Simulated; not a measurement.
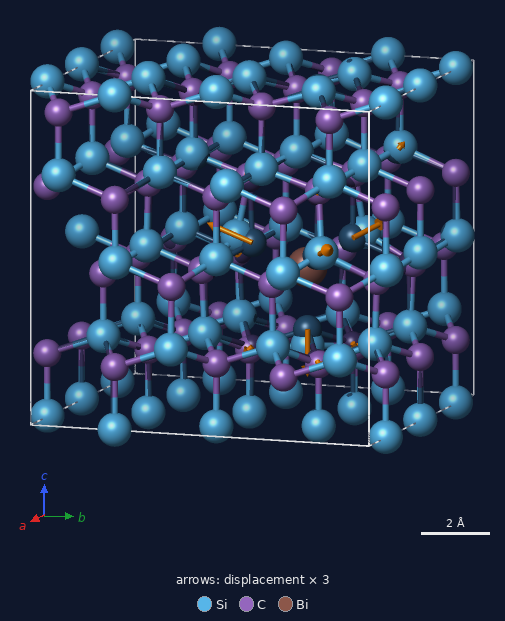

This is a relaxation of a defect cell of composition Si48C47Bi (cell charge +1). The starting structure is drawn faded, the final one solid; orange arrows show the displacements, magnified 3 times.

A ball-and-stick model of the cell of the calculation (origin shifted), seen slightly off an axis.

Theory: DFT, PBEsol, PAW, plane waves. Settings: plane-wave cutoff 420 eV; k-point mesh 1 × 1 × 1; mesh shifted by (0.25, 0.25, 0.25); no spin polarisation; atoms relaxed in a fixed cell; force threshold 0.03 eV/Å; at most 80 steps.

Q: What happened in the run?

A: A Si atom moves most: 0.50 Å along [0 −3 1]. By element the largest moves are Si 0.50 Å, C 0.14 Å, Bi 0.04 Å. The lattice vectors keep their values. Some distances before and after: Si–Si 3.062 → 3.869 Å, Si–Si 3.036 → 3.835 Å, Si–Si 3.103 → 3.853 Å, Si–Si 3.080 → 3.782 Å. Bond angles that change, for instance: Si–C–Si 112.3° → 97.4°, Si–C–Si 110.8° → 96.5°, Si–C–Si 110.4° → 96.4°. Over 6 geometry steps the energy falls by 20.228 eV per cell of the calculation. Largest force component: 28 eV/Å at the start, 0.0084 eV/Å at the end.

Limits of the set-up: the cell is charged, on a uniform background, and energies carry no finite-size correction.

Run time: the PBEsol relaxation behind this (96 atoms in its input) took 34 s of wall time on one NVIDIA H100 GPU, with 2 threads of AMD EPYC 7R13. Launch command: `dft run in.yaml --threads 2 --pin off --max-ram 30400MiB --runs-dir r --events-out ev --progress --plain --backend cuda --devices 0, --max-vram 18GiB`. The host was shared, and the program was a development build.
